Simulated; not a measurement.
# CaI2 (2H monolayer): band gap by G0W0 on PBE, part 2 of 2

Aim: the quasiparticle gap of CaI2 (2H monolayer), starting from PBE.

PBE, then G0W0 on it, plane waves, PAW. Known limits of the many-body steps: not at the basis limit; coarse mesh for a sheet; no spin-orbit coupling.

So far. Step 3 (Bands along the symmetry lines): The gap is indirect, with the least direct gap 0.17 eV higher.

## (4) One-shot GW

G0W0 replaces the xc potential by the self-energy, built once from these orbitals. Only a window of levels is corrected, while the sums run over the empty bands that the input names.

This step: G0W0 on PBE, plane waves, PAW.

Contents of input.yaml:

```yaml
crystal:
  lattice:
    - [4.3768936051, 0.0, 0.0]
    - [-2.1884468026, 3.7905010517, 0.0]
    - [0.0, 0.0, 31.0]
  atoms:
    - { symbol: Ca, position: [0.3333333333, 0.6666666667, 0.5] }
    - { symbol: I, position: [0.6666666667, 0.3333333333, 0.5627600542] }
    - { symbol: I, position: [0.6666666667, 0.3333333333, 0.4372399458] }
  periodic: [true, true, false]
kpoints:
  mp_grid: { grid: [6, 6, 1] }
hamiltonian:
  xc: pbe
scf:
  occupations: { method: fixed }
  convergence: { dr2_threshold: 1.0e-10 }
gw:
  n_empty_bands: 683
  ecut_chi: 70.0
  qp_bands: [v2, c2]
  qp_kpoints: band_edges
  screening: { model: contour_deformation }
```

The run is started by

```console
$ dft run input.yaml --threads 4 --pin off --max-ram 13824MiB --backend cpu --events-out ev --progress --plain --runs-dir out
```

Numbers of over 12 decimals in the logs are rounded to 6 here.

Output:

```text
[...]
Crystal: 3 atoms, lattice volume = 514.309 Å³
Basis set: ecut = 420 eV, 10129 PW (Γ)
Bands: 27, of which v1, the nominal top of the filled ones, is band 22 counted from 1 (21 counted from 0)
Symmetry: 12 space group operations
[...]
k-points: 7 of 36 (time reversal used)
[...]
SCF iter   1: F=—  HF=-16847.296071 eV  |F-HF|=—  |Δ(HF+E_count)|=         —  Δρ=7.02e-4  dr2=8.83e-3  ethr=1.77e-3  ⟨swp⟩=12.0  Hψ=1307  notcnv=0  defer=20
[...]
SCF iter   9: F=-16847.296185 eV  HF=-16847.296185 eV  |F-HF|=5.46e-11  |Δ(HF+E_count)|=  1.38e-10  Δρ=4.08e-8  dr2=1.38e-11  ethr=1.00e-12  ⟨swp⟩=23.9  Hψ=1480  notcnv=0
SCF 1 converged in 9 iterations: F = -16847.296185 eV  dr2 = 1.38e-11
[...]
G₀W₀ screening: q 1/7
[... further progress lines ...]
SCF converged after 9 iterations
Free energy (F): -16847.296185 eV
[...]
Internal energy: -16847.296185 eV  (E = F + TS)
E sigma→0 (E₀):  -16847.296185 eV
Fermi energy:    -6.726299 eV
[...]
--- Band table (eV; the first three rows and the last of 7) ---
  k-point 0: bands = [... 18 lower, -7.0346, -7.0346, -6.7263, -6.7263, -2.5416, -2.3895, -1.8879, -1.8879, ... 1 higher]
  k-point 1: bands = [... 18 lower, -7.2755, -7.0988, -7.0002, -6.8870, -2.7342, -1.8291, -1.8019, -1.7869, ... 1 higher]
  k-point 2: bands = [... 18 lower, -8.0931, -7.2248, -7.1686, -6.9364, -3.2417, -1.6086, -1.4748, -1.4703, ... 1 higher]
  k-point 6: bands = [... 18 lower, -8.2565, -8.2111, -7.9125, -6.8817, -2.7821, -1.7814, -1.1579, -1.0192, ... 1 higher]
--- G₀W₀: contour deformation, 6 samples at zero and on the imaginary axis and 2 off it, 36 q-points, 683 empty bands' worth ---
  eigenvalues of the whole cell's RPA ε∞ on this k-mesh (on a slab, of 1 + 4πα/V) = 1.1684, 1.5933, 1.5933; static W/v taken at q = 0 is 0.751049
  gw.qp_kpoints: band_edges: 7 of 7 stored k-points solved, in 1 pass; an edge of the gap read off the rows below is read off those points alone
  `?` marks the rows in doubt; gw_qp.tsv's column doubts and the gw_qp event give each row's grounds
    ik  band        ε_KS         Σx   Σc(E_QP)       V_xc       Z   E_QP_lin       E_QP  E_QP is
     0    21     -6.7263   -17.4065     1.3758   -14.6713  0.7978    -8.1162    -8.0857  root
     0    22     -6.7263   -17.4065     1.3758   -14.6713  0.7978    -8.1162    -8.0857  root
     0    23     -2.5416    -5.0450    -2.8812    -8.7042  0.8380    -1.7559    -1.7636  root
     0    24     -2.3895    -6.7221    -4.2623   -12.7930  0.7899    -0.5082    -0.5809  root
     1    21     -7.0002   -16.8913     1.5446   -13.8451  0.7964    -8.5439    -8.5019  root
     1    22     -6.8870   -17.2299     1.4078   -14.4477  0.7959    -8.2938    -8.2615  root
     1    23     -2.7342    -6.3559    -3.9939   -11.9552  0.7963    -1.0765    -1.1288  root
     1    24     -1.8291    -7.1409    -4.1910   -13.1174  0.7882     0.0318    -0.0437  root
     2    21     -7.1686   -16.9971     1.4840   -14.1087  0.7922    -8.6094    -8.5730  root
     2    22     -6.9364   -16.9694     1.5041   -13.9943  0.7964    -8.4470    -8.4074  root
     2    23     -3.2417    -5.5868    -3.6943   -10.6837  0.8071    -1.8044    -1.8390  root
     2    24     -1.6086    -7.2509    -4.1611   -13.2851  0.7923     0.3441     0.2645  root
     3    21     -7.2864   -17.1037     1.6057   -14.0226  0.7914    -8.8042    -8.7618  root
     3    22     -6.8944   -17.0605     1.4821   -14.1269  0.7963    -8.3839    -8.3459  root
     3    23     -3.4069    -5.2776    -3.5568   -10.1375  0.8112    -2.0757    -2.1039  root
     3    24     -1.4536    -7.1377    -4.1454   -13.0989  0.7915     0.4392     0.3622  root
     4    21     -7.2323   -16.8317     1.5001   -13.9107  0.7918    -8.6914    -8.6533  root
     4    22     -6.9345   -17.0073     1.5158   -14.0140  0.7966    -8.4520    -8.4121  root
     4    23     -3.0111    -5.9910    -3.8834   -11.3988  0.8008    -1.4418    -1.4866  root
     4    24     -1.8060    -7.1314    -4.4486   -13.5037  0.7820     0.2143     0.1178  root
     5    21     -7.5323   -16.6786     1.6208   -13.5895  0.7876    -9.0446    -9.0006  root
     5    22     -6.8949   -17.0665     1.4822   -14.1332  0.7963    -8.3841    -8.3461  root
     5    23     -3.1142    -5.6850    -3.7530   -10.8597  0.8045    -1.6553    -1.6924  root
     5    24     -1.4976    -7.4359    -4.9702   -14.4759  0.7661     0.7084     0.5722  root ?
     6    21     -7.9125   -16.5286     1.8287   -13.1448  0.7822    -9.5241    -9.4676  root
     6    22     -6.8817   -17.0969     1.4684   -14.1890  0.7961    -8.3583    -8.3212  root
     6    23     -2.7821    -5.9514    -3.9580   -11.4108  0.7969    -1.2340    -1.2808  root
     6    24     -1.7814    -6.6740    -4.7422   -13.3474  0.7765     0.2535     0.1497  root ?
```

Run time: 14 min. Hardware: 4 threads of Arm Neoverse V1, shared host; peak memory 9.4 GiB; 55 min of CPU time.

This step gave:

```yaml
bands_summed: 705
plane_waves_in_the_screening_matrix: 625
q_points_in_the_mesh: 36
g0w0_gap_on_the_mesh: 5.982 eV
k_of_the_valence_top: 0, 0, 0
k_of_the_conduction_bottom: 0, -0.5, 0
starting_gap_on_the_mesh: 3.319 eV
z_at_the_valence_top: 0.7978
z_at_the_conduction_bottom: 0.8112
least_direct_g0w0_gap_on_the_computed_points: 6.242 eV
```

The gap on the mesh goes from 3.32 eV to 5.98 eV, a correction of +2.66 eV. Between the two edge states, bare exchange in place of the xc potential would open the gap by 7.60 eV, and correlation takes back 4.93 eV.

Limits: finite bands, cutoff and mesh; coarse mesh for a sheet; no spin-orbit coupling. v1 is the top filled band, c1 the lowest empty one. Levels before and after the correction, in eV, zero at the valence-band top of each column:

```
           conduction bottom  valence top
Kohn-Sham               3.32         0.00
     G0W0               5.98         0.00
```

|  | level | occupation | energy (eV) |
| --- | --- | --- | --- |
| Kohn-Sham | Γ v2-v1 | 2 | 0.000 |
| Kohn-Sham | Γ c1 | 0 | 4.185 |
| Kohn-Sham | Γ c2 | 0 | 4.337 |
| Kohn-Sham | (0 -0.5 0) v2 | 2 | -0.560 |
| Kohn-Sham | (0 -0.5 0) v1 | 2 | -0.168 |
| Kohn-Sham | (0 -0.5 0) c1 | 0 | 3.319 |
| Kohn-Sham | (0 -0.5 0) c2 | 0 | 5.273 |
| G0W0 | Γ v2-v1 | 2 | 0.000 |
| G0W0 | Γ c1 | 0 | 6.322 |
| G0W0 | Γ c2 | 0 | 7.505 |
| G0W0 | (0 -0.5 0) v2 | 2 | -0.676 |
| G0W0 | (0 -0.5 0) v1 | 2 | -0.260 |
| G0W0 | (0 -0.5 0) c1 | 0 | 5.982 |
| G0W0 | (0 -0.5 0) c2 | 0 | 8.448 |

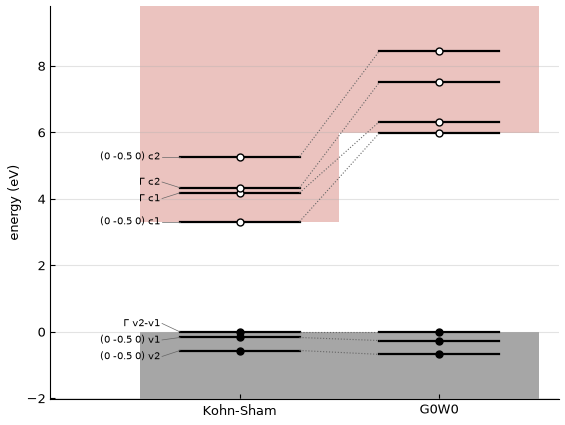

Levels before and after the correction. Shaded: valence and conduction bands. Filled marks are occupied levels, open marks empty ones.

How the two edges are built up, in eV (the quasiparticle level is the starting level plus Σx plus Σc less Vxc):

| run | edge | start | Σx | Σc | Vxc | Z | QP |
| --- | --- | --- | --- | --- | --- | --- | --- |
| G0W0 | valence top | -6.73 | -17.41 | 1.38 | -14.67 | 0.80 | -8.09 |
| G0W0 | conduction bottom | -3.41 | -5.28 | -3.56 | -10.14 | 0.81 | -2.10 |

## (5) Spin-orbit coupling

The many-body steps leave out spin-orbit coupling, so its effect is taken from a two-component run, with twice the bands.

This step: DFT, PBE with spin-orbit coupling, plane waves, PAW.

input.yaml, the sections that differ from step 4:

```yaml
kpoints:
  mp_grid: { grid: [6, 6, 1] }
  band_path:
    path:
      - [0, 0, 0]
      - [0.5, 0, 0]
      - [0.3333333333333, 0.3333333333333, 0]
      - [0, 0, 0]
    npoints: 10
scf:
  occupations: { method: fixed }
  n_extra_bands: 10
magnetization:
  noncollinear: true
  spin_orbit: true
output:
  eigenvalues: true
  forces: true
  stress: true
# crystal, hamiltonian: as in step 4
# gw: removed
```

Output:

```text
[...]
non-collinear run that drives no moment, with spin-orbit: no starting moment large enough to seed its density (crystal.atoms[].spin), no starting occupations that ask for one, no magnetisation constraint and no magnetic field, so the semilocal B_xc is pinned to zero
Crystal: 3 atoms, lattice volume = 514.309 Å³
Basis set: ecut = 420 eV, 10129 PW (Γ), exchange–correlation on 60×60×432 points (8 copies of the dense FFT grid, shifted against one another)
Bands: 54, of which v1, the nominal top of the filled ones, is band 44 counted from 1 (43 counted from 0)
Symmetry: 12 space group operations + 12 with time reversal
[...]
k-points: 7 of 36 (time reversal used)
Projection manifold: j_resolved (fully-relativistic pseudo-atomic orbitals)
[...]
SCF iter   1: F=—  HF=-16853.459938 eV  |F-HF|=—  |Δ(HF+E_count)|=         —  Δρ=7.02e-3  dr2=4.66e-1  dr2_m=0.00e0 (ungated)  ethr=1.04e-3  |M|=0.00e0 ∫|m|=0.00e0 μB  |m|>n=0.0e0 m-floor=0.0e0 τ_xc=0.0e0  β_m=0.30  ⟨swp⟩=3.4  Hψ=3299  notcnv=0  defer=45
[...]
spin=Noncollinear: Resta preconditioning applied to the charge; magnetization (m_x, m_y, m_z) channels mix plain (no charge-response kernel on spin).
SCF iter   2: F=—  HF=-16853.396122 eV  |F-HF|=—  |Δ(HF+E_count)|=   6.38e-2  Δρ=4.71e-3  dr2=1.85e-1  dr2_m=0.00e0 (ungated)  ethr=1.04e-3  |M|=0.00e0 ∫|m|=0.00e0 μB  |m|>n=0.0e0 m-floor=0.0e0 τ_xc=0.0e0  β_m=0.55  ⟨swp⟩=4.0  Hψ=573  notcnv=0  defer=44
[...]
SCF iter   9: F=-16853.405050 eV  HF=-16853.405050 eV  |F-HF|=2.17e-9  |Δ(HF+E_count)|=   5.79e-8  Δρ=5.52e-7  dr2=5.42e-9  dr2_m=0.00e0 (ungated)  ethr=2.27e-10  |M|=0.00e0 ∫|m|=0.00e0 μB  |m|>n=0.0e0 m-floor=0.0e0 τ_xc=0.0e0  ⟨swp⟩=29.3  Hψ=3300  notcnv=0
SCF 1 converged in 9 iterations: F = -16853.405050 eV  dr2 = 5.42e-9
[...]
SCF converged after 9 iterations
Magnetization: |M| = 0.0000 μB,  M = (+0.0000, +0.0000, +0.0000) μB
Absolute magnetization: 0.0000 μB (∫|m|)
  site 0: m = (+0.0000, +0.0000, +0.0000) μB, |m| = 0.0000 μB  (R = 1.32 Å)
  site 1: m = (+0.0000, +0.0000, +0.0000) μB, |m| = 0.0000 μB  (R = 1.32 Å)
  site 2: m = (+0.0000, +0.0000, +0.0000) μB, |m| = 0.0000 μB  (R = 1.32 Å)
Free energy (F): -16853.405050 eV
[...]
Internal energy: -16853.405050 eV  (E = F + TS)
E sigma→0 (E₀):  -16853.405050 eV
Fermi energy:    -6.383684 eV
[...]
--- Forces (eV/Å), atoms counted from 1 ---
  atom   1  Ca    -0.00000000    -0.00000000     0.00000000
  atom   2  I     -0.00000000    -0.00000000     0.00879286
  atom   3  I     -0.00000000    -0.00000000    -0.00879286
  max |Σ_I F_I| component: 3.01e-17 eV/Å
--- 2D stress c σ (N/m, compression-positive) ---
        0.031911      -0.000000       0.000000
       -0.000000       0.031911       0.000000
        0.000000       0.000000       0.000000
  P = ½ c Tr σ = 0.0319 N/m
--- Band table (eV; the first three rows and the last of 7) ---
  k-point 0: bands = [... 40 lower, -6.7215, -6.7215, -6.3837, -6.3837, -2.5320, -2.5320, -2.3769, -2.3769, ... 6 higher]
  k-point 1: bands = [... 40 lower, -6.7651, -6.7651, -6.6785, -6.6785, -2.7223, -2.7223, -1.8388, -1.8388, ... 6 higher]
  k-point 2: bands = [... 40 lower, -7.0695, -7.0695, -6.7317, -6.7317, -3.2309, -3.2309, -1.5979, -1.5979, ... 6 higher]
  k-point 6: bands = [... 40 lower, -7.8527, -7.6422, -6.8197, -6.8086, -2.8128, -2.7300, -1.7696, -1.7664, ... 6 higher]
```

It took 57 s on 4 threads; peak memory 2.1 GiB.

This step gave:

```yaml
filled_bands: 44
gap: 2.987 eV
valence_top_at: Γ
conduction_bottom_at: M
least_direct_gap: 3.319 eV
cell_height: 31 Å
thickness_between_outer_atoms: 3.891 Å
ionisation_potential_top_face: 6.384 eV
electron_affinity_top_face: 3.397 eV
```

The gap stands −0.33 eV against PBE.

With spin-orbit coupling the PBE gap goes from 3.319 eV to 2.987 eV, a change of −0.333 eV, read at the same corners and edge points and on the mesh. Added to the G0W0 gap, 5.982 eV, it gives 5.649 eV.

## (6) Summary of results

| Property | Result |
| --- | --- |
| PBE gap | 3.32 eV, indirect |
| G0W0 gap on the mesh | 5.98 eV, from k = Γ to k = (0.000, -0.500, 0.000) |
| with the spin-orbit change | 5.65 eV |
| GW settings | 6×6×1 mesh, 683 empty bands, screening to 70 eV |
| known limits | not at the basis limit; coarse mesh for a sheet |

What this shows: G0W0 changes the gap by +2.66 eV, from 3.32 eV to 5.98 eV on the mesh: the valence edge shifts by −1.36 eV and the conduction edge by +1.30 eV on the run's own scale; in a sheet such absolute shifts are far from their band limit. Z is 0.80 and 0.81 at the edges, as usual for well-defined quasiparticles. The GW step took 14 min, about 104 times the 8.1 s of the PBE step. The run is at finite bands, cutoff and mesh; with a second rung (339 bands and 42 eV gave 5.81 eV, 705 bands and 70 eV 5.98 eV), a line in one over the bands estimates the limit at 6.14 eV on this mesh. The mesh in the plane is coarse for a sheet; gap and any exciton binding can still move on denser ones.

[Paths, hosts, dates, memory and timing lines, banners, echoed tables and standing remarks are left out of the program output.]

[Logs are printed without paths, hosts, clocks, repeated set-up lines and the standing remarks that a program may print on its own settings, such as how far it seeks lower states.]

[Runs of the session that timed out or met a known fault of the program may be left out.]

[Cells called generated may have been cut or substituted from an entry of the Crystallography Open Database or the Materials Project.]

[Hosts, paths, dates, database ids (printed as entryN), source tags and the programs' standing remarks are cut or masked in the printed files.]
